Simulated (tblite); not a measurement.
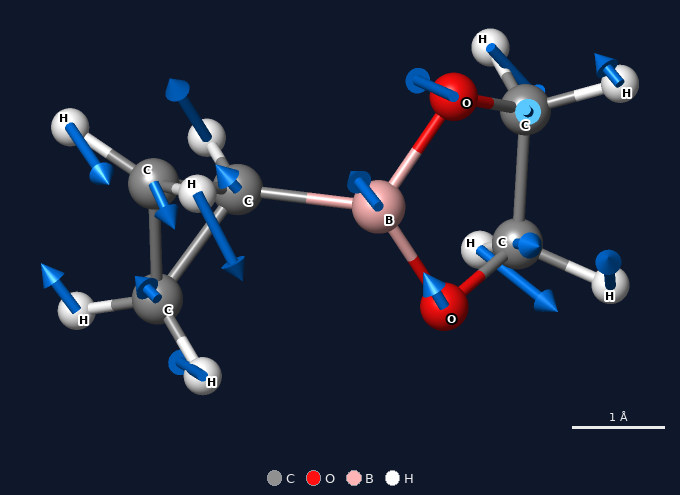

This is a relaxation of C₅H₉BO₂. The starting structure is drawn; blue arrows show the displacements, at their true length. The two geometries are superimposed by the best rigid fit.

Style: ball-and-stick. Shown at a tilt.

Theory: GFN2-xTB geometry optimisation, gas phase in tblite 0.8.0. 

### What happened in the run?

An O atom moves most after the best rigid fit: 1.43 Å. Largest moves by element: O 1.43 Å, H 1.32 Å, B 0.80 Å, C 0.60 Å. Some distances before and after: B–O 1.465 → 1.368 Å, C–H 1.116 → 1.079 Å, C–C 1.518 → 1.486 Å, B–C 1.590 → 1.558 Å. Among the angles between lasting bonds that change: C–O–B 100.4° → 109.1°, H–C–H 122.4° → 114.2°, C–O–B 101.0° → 109.1°. After 118 geometry steps the energy has fallen by 39.3 kcal/mol.

Cost: the GFN2-xTB geometry optimisation behind this (17 atoms in its input) took 1.2 s on one thread of Arm Neoverse N1, with a peak memory of 0.18 GiB. The host was shared with other jobs.
